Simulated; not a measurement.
# Quasi-random alloys: (Te,Se) by DFT and G0W0, part 2 of 3

Wanted: a short ladder of methods on each member of a series ((Te,Se); quasi-random alloys).

LDA, HSE06 and G0W0, plane waves, PAW. Known limits of the many-body steps: not at the basis limit; mesh may overstate the screening; screening runs away on this mesh; no spin-orbit coupling; coarse k mesh.

So far. Step 4 (CdTe, x = 0 (Se on 0 of 8 Te sites): HSE06): The gap stands +1.15 eV against LDA. Step 5 (Cd4Te3Se, x = 0.25 (Se on 2 of 8 Te sites): LDA): In a supercell the zone is folded, so edges from different points of the primitive zone can meet at one k.

## (6) Cd4Te3Se, x = 0.25 (Se on 2 of 8 Te sites): HSE06

This step: DFT, HSE06, plane waves, PAW; PAW set soft_1.

File input.yaml:

```yaml
crystal:
  lattice:
    - [0.0023216084, 6.3136750284, -6.3253555848]
    - [6.3253555848, 6.3136750284, -0.0023216084]
    - [6.3276771932, 0.0, -6.3276771932]
  atoms:
    - { symbol: Cd, position: [-0.0058451426, 0.0143095983, -0.0042322278] }
    - { symbol: Cd, position: [-0.009309156, 0.490690844, 0.009309156] }
    - { symbol: Cd, position: [0.5143095983, 0.4941548574, -0.0042322278] }
    - { symbol: Cd, position: [0.5007876634, 0.0007876634, -0.0007876634] }
    - { symbol: Cd, position: [-0.009309156, 0.490690844, 0.509309156] }
    - { symbol: Cd, position: [-0.0058451426, 0.0143095983, 0.4957677722] }
    - { symbol: Cd, position: [0.5007876634, 0.0007876634, 0.4992123366] }
    - { symbol: Cd, position: [0.5143095983, 0.4941548574, 0.4957677722] }
    - { symbol: Se, position: [0.8758606235, 0.3758606235, 0.8741393765] }
    - { symbol: Te, position: [0.8771095504, 0.8730464922, 0.8749219787] }
    - { symbol: Te, position: [0.3740403707, 0.8740403707, 0.8759596293] }
    - { symbol: Te, position: [0.3730464922, 0.3771095504, 0.8749219787] }
    - { symbol: Te, position: [0.8771095504, 0.8730464922, 0.3749219787] }
    - { symbol: Se, position: [0.8758606235, 0.3758606235, 0.3741393765] }
    - { symbol: Te, position: [0.3730464922, 0.3771095504, 0.3749219787] }
    - { symbol: Te, position: [0.3740403707, 0.8740403707, 0.3759596293] }
kpoints:
  mp_grid: { grid: [2, 2, 2] }
  band_path:
    path:
      - [0.0, 0.0, 0.0]
      - [0.5, 0.0, 0.0]
      - [0.0, 0.5, 0.0]
      - [0.0, 0.0, 0.5]
      - [0.5, 0.5, 0.5]
    npoints: 1
hamiltonian:
  xc: hse06
  pseudopotentials: { kind: paw, paw: { folder: soft_1 } }
scf:
  occupations: { method: fixed }
  n_extra_bands: 9
output:
  eigenvalues: true
```

Run with:

```
$ dft run input.yaml --threads 4 --pin off --max-ram 17510MiB --backend cpu --events-out ev --progress --plain --runs-dir out
```

Numbers of over 12 decimals in the logs are rounded to 6 here.

The program printed:

```text
[...]
Crystal: 16 atoms, lattice volume = 505.222 Å³
Basis set: ecut = 420 eV, 9841 PW (Γ)
Bands: 153, of which v1, the nominal top of the filled ones, is band 144 counted from 1 (143 counted from 0)
Symmetry: 8 space group operations
[...]
k-points: 5 of 8
[...]
SCF iter   1: F=—  HF=-118863.184031 eV  |F-HF|=—  |Δ(HF+E_count)|=         —  Δρ=3.35e-2  dr2=8.77e0  ethr=1.00e-1  ⟨swp⟩=6.4  Hψ=1986  notcnv=0
[...]
Fermi energy:    7.462675 eV
[...]
--- Band table (eV; the first three rows and the last of 5) ---
  k-point 0: bands = [... 140 lower, 6.7084, 7.3975, 7.4330, 7.4627, 8.8360, 9.9382, 10.1939, 10.4108, ... 5 higher]
  k-point 1: bands = [... 140 lower, 6.9277, 6.9277, 6.9392, 6.9392, 10.2518, 10.2518, 11.2744, 11.2744, ... 5 higher]
  k-point 2: bands = [... 140 lower, 6.6190, 6.7849, 7.1257, 7.1343, 10.0077, 10.6277, 11.1283, 11.3047, ... 5 higher]
  k-point 4: bands = [... 140 lower, 6.3501, 6.5439, 6.6671, 6.6708, 11.0515, 11.3563, 11.4541, 11.4844, ... 5 higher]
[key lines of the parts left out:]
Free energy (F): -118922.335946 eV
```

Wall time 5.5 min (4 threads of Arm Neoverse V1, shared host); peak memory 6.5 GiB.

This step gave:

- gap: 1.373 eV
- valence top at: Γ
- conduction bottom at: Γ
- least direct gap: 1.373 eV

The gap stands +1.11 eV against LDA.

## (7) Cd2TeSe, x = 0.5 (Se on 4 of 8 Te sites): LDA

This step: DFT, LDA, plane waves, PAW; PAW set soft_1.

File input.yaml:

```yaml
crystal:
  lattice:
    - [0.0, 6.2060258924, -6.2060258924]
    - [6.2186128073, 6.206164282, 0.0001383896]
    - [6.2186128073, -0.0001383896, -6.206164282]
  atoms:
    - { symbol: Cd, position: [0.0087605158, -0.010243389, 0.0100874679] }
    - { symbol: Cd, position: [-0.0052962984, 0.4956254131, 0.0149671836] }
    - { symbol: Cd, position: [0.4947037016, 0.5149671836, -0.0043745869] }
    - { symbol: Cd, position: [0.4913954052, -0.010243389, 0.0100874679] }
    - { symbol: Cd, position: [-0.0086045948, 0.5100874679, 0.489756611] }
    - { symbol: Cd, position: [0.0051191619, 0.0028046504, 0.4869570259] }
    - { symbol: Cd, position: [0.5051191619, -0.0130429741, 0.5028046504] }
    - { symbol: Cd, position: [0.5087605158, 0.5100874679, 0.489756611] }
    - { symbol: Te, position: [0.875934183, 0.374065817, 0.874065817] }
    - { symbol: Te, position: [0.8750805405, 0.8762874894, 0.8735514296] }
    - { symbol: Se, position: [0.3748169723, 0.8780389841, 0.8723270713] }
    - { symbol: Te, position: [0.375934183, 0.374065817, 0.874065817] }
    - { symbol: Se, position: [0.8741895196, 0.8758104804, 0.3758104804] }
    - { symbol: Se, position: [0.8748169723, 0.3723270713, 0.3780389841] }
    - { symbol: Te, position: [0.3750805405, 0.3735514296, 0.3762874894] }
    - { symbol: Se, position: [0.3741895196, 0.8758104804, 0.3758104804] }
kpoints:
  mp_grid: { grid: [4, 4, 4] }
  band_path:
    path:
      - [[0.0, 0.0, 0.0], [0.5, 0.0, 0.0]]
      - [[0.0, 0.5, 0.0], [0.0, 0.0, 0.0], [0.0, 0.0, 0.5]]
      - [[0.5, 0.5, 0.5], [0.0, 0.0, 0.0]]
    npoints: 10
hamiltonian:
  xc: lda
  pseudopotentials: { kind: paw, paw: { folder: soft_1 }, xc_functional: pbe }
scf:
  occupations: { method: fermi_dirac, width: 0.02 }
  n_extra_bands: 9
output:
  eigenvalues: true
  write_density: true
  write_potential: true
  elf: true
  volumetric_format: npy
```

The program printed:

```text
[...]
Crystal: 16 atoms, lattice volume = 479.038 Å³
Basis set: ecut = 420 eV, 9377 PW (Γ)
Bands: 153, of which v1, the nominal top of the filled ones, is band 144 counted from 1 (143 counted from 0)
Symmetry: 4 space group operations
[...]
k-points: 18 of 64 (time reversal used)
[...]
--- Band table (eV; the first three rows and the last of 18) ---
  k-point 0: bands = [... 140 lower, 7.0262, 7.6289, 7.6863, 7.7217, 7.9199, 9.1152, 9.4446, 9.6056, ... 5 higher]
  k-point 1: bands = [... 140 lower, 6.9033, 6.9324, 7.5520, 7.5890, 8.8794, 9.5339, 10.0582, 10.0934, ... 5 higher]
  k-point 2: bands = [... 140 lower, 6.9602, 6.9717, 7.4083, 7.4232, 9.2869, 9.7610, 10.5849, 10.5907, ... 5 higher]
  k-point 17: bands = [... 140 lower, 6.6311, 6.6311, 6.9680, 6.9680, 10.5220, 10.5220, 10.8861, 10.8861, ... 5 higher]
[key lines of the parts left out:]
SCF converged after 11 iterations
Free energy (F): -113792.710237 eV
Fermi energy:    7.822551 eV
```

Wall time 2.1 min (4 threads); peak memory 3.3 GiB; 8.1 min of CPU time.

This step gave:

* gap: 0.1982 eV
* valence top at: Γ
* conduction bottom at: Γ
* least direct gap: 0.1981 eV

In a supercell the zone is folded, so edges from different points of the primitive zone can meet at one k.

The structure is orthorhombic, space group Ima2 (No. 46). The conventional cell has a = 8.777 Å, b = 8.777 Å, c = 12.437 Å, α = 90.00°, β = 90.00°, γ = 90.00°. Nearest to Cd lie 2 Se at 2.62 to 2.63 Å and 2 Te at 2.75 to 2.76 Å. Nearest to Cd lie 1 Se at 2.60 Å and 3 Te at 2.73 to 2.74 Å. Nearest to Cd lie 3 Se at 2.65 Å and 1 Te at 2.77 Å. Nearest to Te lie 4 Cd at 2.74 to 2.76 Å. Nearest to Te lie 4 Cd at 2.73 to 2.77 Å. Nearest to Se lie 4 Cd at 2.60 to 2.65 Å. It derives from CdTe. Farther neighbours and most contacts between anions are not listed.

The structure was relaxed with LDA.

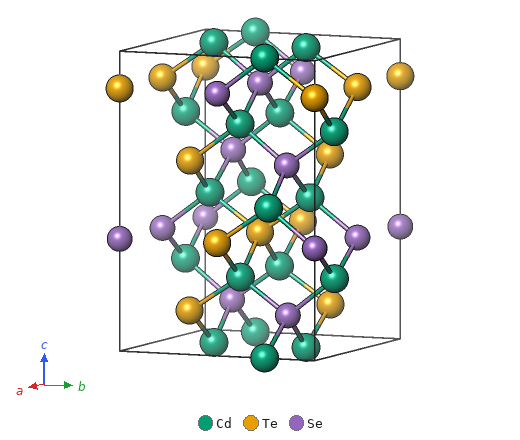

The cell of this member (cadmium teal, tellurium orange, selenium purple). Bonds to atoms that aren't drawn are left out. Some periodic images of atoms are drawn too.

## (8) Cd2TeSe, x = 0.5 (Se on 4 of 8 Te sites): HSE06

This step: DFT, HSE06, plane waves, PAW; PAW set soft_1.

input.yaml: that of step 7 with these lines changed.

```diff
@@ -23,14 +23,16 @@
 kpoints:
-  mp_grid: { grid: [4, 4, 4] }
+  mp_grid: { grid: [2, 2, 2] }
   band_path:
     path:
-      - [[0.0, 0.0, 0.0], [0.5, 0.0, 0.0]]
-      - [[0.0, 0.5, 0.0], [0.0, 0.0, 0.0], [0.0, 0.0, 0.5]]
-      - [[0.5, 0.5, 0.5], [0.0, 0.0, 0.0]]
-    npoints: 10
+      - [0.0, 0.0, 0.0]
+      - [0.5, 0.0, 0.0]
+      - [0.0, 0.5, 0.0]
+      - [0.0, 0.0, 0.5]
+      - [0.5, 0.5, 0.5]
+    npoints: 1
 hamiltonian:
-  xc: lda
-  pseudopotentials: { kind: paw, paw: { folder: soft_1 }, xc_functional: pbe }
+  xc: hse06
+  pseudopotentials: { kind: paw, paw: { folder: soft_1 } }
 scf:
-  occupations: { method: fermi_dirac, width: 0.02 }
+  occupations: { method: fixed }
   n_extra_bands: 9
```

The program printed:

```text
[...]
Crystal: 16 atoms, lattice volume = 479.038 Å³
Basis set: ecut = 420 eV, 9377 PW (Γ)
Bands: 153, of which v1, the nominal top of the filled ones, is band 144 counted from 1 (143 counted from 0)
Symmetry: 4 space group operations
[...]
k-points: 5 of 8
[...]
SCF iter   1: F=—  HF=-115843.167247 eV  |F-HF|=—  |Δ(HF+E_count)|=         —  Δρ=4.11e-2  dr2=1.19e1  ethr=1.00e-1  ⟨swp⟩=6.8  Hψ=1999  notcnv=0
[...]
Fermi energy:    7.550785 eV
[...]
--- Band table (eV; the first three rows and the last of 5) ---
  k-point 0: bands = [... 140 lower, 6.8134, 7.4472, 7.5156, 7.5508, 8.8796, 9.9944, 10.3299, 10.5039, ... 5 higher]
  k-point 1: bands = [... 140 lower, 6.7241, 6.7342, 7.2314, 7.2463, 10.1929, 10.6690, 11.4269, 11.4436, ... 5 higher]
  k-point 2: bands = [... 140 lower, 6.4866, 6.4947, 6.5141, 6.8490, 11.2476, 11.5051, 11.6148, 11.8230, ... 5 higher]
  k-point 4: bands = [... 140 lower, 6.3764, 6.4286, 6.8108, 6.8751, 11.2842, 11.4235, 11.6453, 11.8019, ... 5 higher]
[key lines of the parts left out:]
Free energy (F): -115895.073239 eV
```

It took 5.1 min on 4 threads; peak memory 6.1 GiB.

This step gave:

| Item | Value |
| --- | --- |
| gap | 1.329 eV |
| valence top at | Γ |
| conduction bottom at | Γ |
| least direct gap | 1.329 eV |

The gap stands +1.13 eV against LDA.

## (9) Cd4TeSe3, x = 0.75 (Se on 6 of 8 Te sites): LDA

This step: DFT, LDA, plane waves, PAW; PAW set soft_1.

File input.yaml:

```yaml
crystal:
  lattice:
    - [-0.0005829558, 6.1043787908, -6.1118225616]
    - [6.1118225616, 6.1043787908, 0.0005829558]
    - [6.1112396058, 0.0, -6.1112396058]
  atoms:
    - { symbol: Cd, position: [0.0053083752, -0.0141643052, 0.004427965] }
    - { symbol: Cd, position: [0.0103522781, 0.5103522781, -0.0103522781] }
    - { symbol: Cd, position: [0.4858356948, 0.5053083752, 0.004427965] }
    - { symbol: Cd, position: [0.4986772361, -0.0013227639, 0.0013227639] }
    - { symbol: Cd, position: [0.0103522781, 0.5103522781, 0.4896477219] }
    - { symbol: Cd, position: [0.0053083752, -0.0141643052, 0.504427965] }
    - { symbol: Cd, position: [0.4986772361, -0.0013227639, 0.5013227639] }
    - { symbol: Cd, position: [0.4858356948, 0.5053083752, 0.504427965] }
    - { symbol: Te, position: [0.8742399268, 0.3742399268, 0.8757600732] }
    - { symbol: Se, position: [0.8724662471, 0.8776548558, 0.8749394486] }
    - { symbol: Se, position: [0.3754653861, 0.8754653861, 0.8745346139] }
    - { symbol: Se, position: [0.3776548558, 0.3724662471, 0.8749394486] }
    - { symbol: Se, position: [0.8724662471, 0.8776548558, 0.3749394486] }
    - { symbol: Te, position: [0.8742399268, 0.3742399268, 0.3757600732] }
    - { symbol: Se, position: [0.3776548558, 0.3724662471, 0.3749394486] }
    - { symbol: Se, position: [0.3754653861, 0.8754653861, 0.3745346139] }
kpoints:
  mp_grid: { grid: [4, 4, 4] }
  band_path:
    path:
      - [[0.0, 0.0, 0.0], [0.5, 0.0, 0.0]]
      - [[0.0, 0.5, 0.0], [0.0, 0.0, 0.0], [0.0, 0.0, 0.5]]
      - [[0.5, 0.5, 0.5], [0.0, 0.0, 0.0]]
    npoints: 10
hamiltonian:
  xc: lda
  pseudopotentials: { kind: paw, paw: { folder: soft_1 }, xc_functional: pbe }
scf:
  occupations: { method: fermi_dirac, width: 0.02 }
  n_extra_bands: 9
output:
  eigenvalues: true
  write_density: true
  write_potential: true
  elf: true
  volumetric_format: npy
```

The program printed:

```text
[...]
Crystal: 16 atoms, lattice volume = 456.051 Å³
Basis set: ecut = 420 eV, 8873 PW (Γ)
Bands: 153, of which v1, the nominal top of the filled ones, is band 144 counted from 1 (143 counted from 0)
Symmetry: 8 space group operations
[...]
k-points: 18 of 64 (time reversal used)
[...]
--- Band table (eV; the first three rows and the last of 18) ---
  k-point 0: bands = [... 140 lower, 6.9893, 7.5892, 7.6216, 7.7509, 7.8911, 9.4061, 9.4344, 9.7283, ... 5 higher]
  k-point 1: bands = [... 140 lower, 6.9008, 6.9760, 7.4507, 7.5067, 8.9208, 9.5964, 10.1422, 10.2537, ... 5 higher]
  k-point 2: bands = [... 140 lower, 7.1652, 7.1652, 7.1782, 7.1782, 9.5574, 9.5574, 10.8227, 10.8227, ... 5 higher]
  k-point 17: bands = [... 140 lower, 6.5062, 6.6237, 6.9298, 7.2207, 10.4977, 10.6273, 10.8923, 10.9239, ... 5 higher]
[key lines of the parts left out:]
SCF converged after 10 iterations
Free energy (F): -110905.477986 eV
Fermi energy:    7.821128 eV
```

The job ended after 2 min (4 threads; peak memory 3.1 GiB).

This step gave:

```yaml
gap: 0.1402 eV
valence_top_at: Γ
conduction_bottom_at: Γ
least_direct_gap: 0.1402 eV
```

In a supercell the zone is folded, so edges from different points of the primitive zone can meet at one k.

The electronic bands at the labelled points (eV, zero at the top of the highest nominally filled band):

```csv
point,band 141,band 142,band 143,band 144,band 145,band 146,band 147,band 148
Γ,-0.76,-0.16,-0.13,0.00,0.14,1.66,1.68,1.98
X,-0.87,-0.87,-0.42,-0.25,1.64,2.04,3.03,3.04
jump to Y,-0.87,-0.87,-0.42,-0.25,1.64,2.04,3.03,3.04
Γ,-0.76,-0.16,-0.13,0.00,0.14,1.66,1.68,1.98
Z,-0.59,-0.59,-0.57,-0.57,1.81,1.81,3.07,3.07
jump to R,-0.59,-0.59,-0.57,-0.57,1.81,1.81,3.07,3.07
Γ,-0.76,-0.16,-0.13,0.00,0.14,1.66,1.68,1.98
```

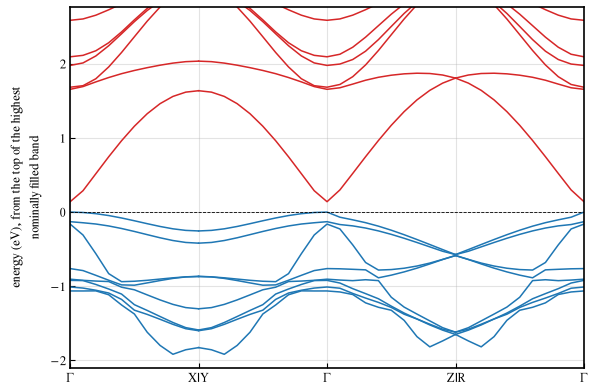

Electronic bands along the path; lines of filled and empty bands in two colours.

It takes space group Amm2 (No. 38, orthorhombic). The conventional cell has a = 4.321 Å, b = 8.644 Å, c = 12.209 Å, α = 90.00°, β = 90.00°, γ = 90.00°. Nearest to Cd lie 3 Se at 2.61 to 2.62 Å and 1 Te at 2.74 Å. Nearest to Cd lie 2 Se at 2.59 Å and 2 Te at 2.73 Å. Nearest to Cd lie 4 Se at 2.63 to 2.64 Å. Te has 4 Cd at 2.73 to 2.74 Å nearest. Se has 4 Cd at 2.59 to 2.64 Å nearest. Nearest to Se lie 4 Cd at 2.61 to 2.63 Å. It derives from CdTe. Farther neighbours and most contacts between anions are not listed.

The structure was relaxed with LDA.

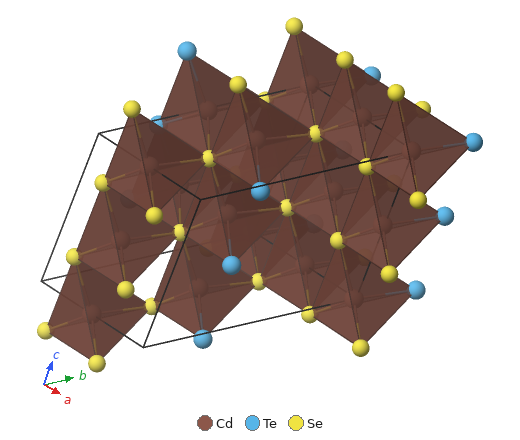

The cell of this member (cadmium brown, tellurium blue, selenium yellow). Some periodic images of atoms are drawn too.

## (10) Cd4TeSe3, x = 0.75 (Se on 6 of 8 Te sites): G0W0

This step: G0W0 on LDA, plane waves, PAW; PAW set soft_1.

input.yaml: that of step 9 with these lines changed.

```diff
@@ -23,9 +23,3 @@
 kpoints:
-  mp_grid: { grid: [4, 4, 4] }
-  band_path:
-    path:
-      - [[0.0, 0.0, 0.0], [0.5, 0.0, 0.0]]
-      - [[0.0, 0.5, 0.0], [0.0, 0.0, 0.0], [0.0, 0.0, 0.5]]
-      - [[0.5, 0.5, 0.5], [0.0, 0.0, 0.0]]
-    npoints: 10
+  mp_grid: { grid: [2, 2, 2] }
 hamiltonian:
@@ -34,9 +28,8 @@
 scf:
-  occupations: { method: fermi_dirac, width: 0.02 }
-  n_extra_bands: 9
-output:
-  eigenvalues: true
-  write_density: true
-  write_potential: true
-  elf: true
-  volumetric_format: npy
+  occupations: { method: fixed }
+gw:
+  n_empty_bands: 958
+  ecut_chi: 95.0
+  qp_bands: [v4, c4]
+  qp_kpoints: band_edges
+  screening: { model: contour_deformation }
```

The program printed:

```text
[...]
Crystal: 16 atoms, lattice volume = 456.051 Å³
Basis set: ecut = 420 eV, 8873 PW (Γ)
Bands: 173, of which v1, the nominal top of the filled ones, is band 144 counted from 1 (143 counted from 0)
Symmetry: 8 space group operations
[...]
k-points: 5 of 8
[...]
0   148      9.7353    -8.0388    -4.0454   -12.5398  0.7473    10.1972    10.1909  root
[...]
4   145     10.5108    -9.0194    -4.0513   -13.5279  0.7354    10.9741    10.9680  root
     4   146     10.6420    -9.0387    -4.0678   -13.5684  0.7367    11.1104    11.1040  root
     4   147     10.9025    -8.9337    -4.3742   -13.8554  0.7328    11.4631    11.4501  root
     4   148     10.9351    -8.8856    -4.3672   -13.7954  0.7337    11.4903    11.4776  root
[key lines of the parts left out:]
SCF converged after 10 iterations
Free energy (F): -110904.969966 eV
Fermi energy:    7.783225 eV
```

It took 20 min on 4 threads; peak memory 9.6 GiB.

This step gave:

| Quantity | Value |
| --- | --- |
| bands summed | 1102 |
| RPA ε∞ on this mesh (eigenvalues) | 288.2, 379.1, 2535 |
| plane waves in the screening matrix | 941 |
| G0W0 gap on the mesh | 0.8073 eV |
| k of the valence top | 0, 0, 0 |
| k of the conduction bottom | 0, 0, 0 |
| starting gap on the mesh | 0.1163 eV |
| least direct G0W0 gap on the computed points | 0.8073 eV |

The gap on the mesh goes from 0.12 eV to 0.81 eV, a correction of +0.69 eV. Between the two edge states, bare exchange in place of the xc potential would open the gap by 6.26 eV, and correlation takes back 5.57 eV. The start differs from the 0.14 eV found before because the density comes from another mesh.

## (11) Cd4TeSe3, x = 0.75 (Se on 6 of 8 Te sites): HSE06

This step: DFT, HSE06, plane waves, PAW; PAW set soft_1.

input.yaml: that of step 10 with these lines changed.

```diff
@@ -24,12 +24,21 @@
   mp_grid: { grid: [2, 2, 2] }
+  band_path:
+    path:
+      - [0.0, 0.0, 0.0]
+      - [0.5, 0.0, 0.0]
+      - [0.0, 0.5, 0.0]
+      - [0.0, 0.0, 0.5]
+      - [0.5, 0.5, 0.5]
+    npoints: 1
 hamiltonian:
-  xc: lda
-  pseudopotentials: { kind: paw, paw: { folder: soft_1 }, xc_functional: pbe }
+  xc: hse06
+  pseudopotentials: { kind: paw, paw: { folder: soft_1 } }
 scf:
   occupations: { method: fixed }
-gw:
-  n_empty_bands: 958
-  ecut_chi: 95.0
-  qp_bands: [v4, c4]
-  qp_kpoints: band_edges
-  screening: { model: contour_deformation }
+  n_extra_bands: 9
+output:
+  eigenvalues: true
+  write_density: true
+  write_potential: true
+  elf: true
+  volumetric_format: npy
```

The program printed:

```text
[...]
Crystal: 16 atoms, lattice volume = 456.051 Å³
Basis set: ecut = 420 eV, 8873 PW (Γ)
Bands: 153, of which v1, the nominal top of the filled ones, is band 144 counted from 1 (143 counted from 0)
Symmetry: 8 space group operations
[...]
k-points: 5 of 8
[...]
SCF iter   1: F=—  HF=-112822.531738 eV  |F-HF|=—  |Δ(HF+E_count)|=         —  Δρ=4.72e-2  dr2=1.26e1  ethr=1.00e-1  ⟨swp⟩=6.4  Hψ=1991  notcnv=0
[...]
Fermi energy:    7.571945 eV
[...]
--- Band table (eV; the first three rows and the last of 5) ---
  k-point 0: bands = [... 140 lower, 6.7634, 7.3827, 7.4178, 7.5719, 8.8663, 10.3266, 10.3529, 10.6210, ... 5 higher]
  k-point 1: bands = [... 140 lower, 6.9379, 6.9379, 6.9498, 6.9498, 10.4848, 10.4848, 11.6675, 11.6675, ... 5 higher]
  k-point 2: bands = [... 140 lower, 6.6063, 6.6103, 7.1216, 7.3166, 10.3153, 10.7129, 11.6397, 11.6710, ... 5 higher]
  k-point 4: bands = [... 140 lower, 6.2119, 6.3781, 6.7004, 7.0359, 11.3877, 11.5395, 11.8800, 11.9097, ... 5 higher]
[key lines of the parts left out:]
Free energy (F): -112867.989149 eV
```

It took 4.5 min on 4 threads; peak memory 5.7 GiB.

This step gave:

| Property | Result |
| --- | --- |
| gap | 1.294 eV |
| valence top at | Γ |
| conduction bottom at | Γ |
| least direct gap | 1.294 eV |

The gap stands +1.15 eV against LDA.

[end of part 2 of 3]

[Paths, hosts, dates, memory and timing lines, banners, echoed tables and standing remarks are left out of the program output.]

[Logs are printed without paths, hosts, clocks, repeated set-up lines and the standing remarks that a program may print on its own settings, such as how far it seeks lower states.]

[Runs of the session that timed out or met a known fault of the program may be left out.]

[Cells called generated may have been cut or substituted from an entry of the Crystallography Open Database or the Materials Project.]

[Hosts, paths, dates, database ids (printed as entryN), source tags and the programs' standing remarks are cut or masked in the printed files.]
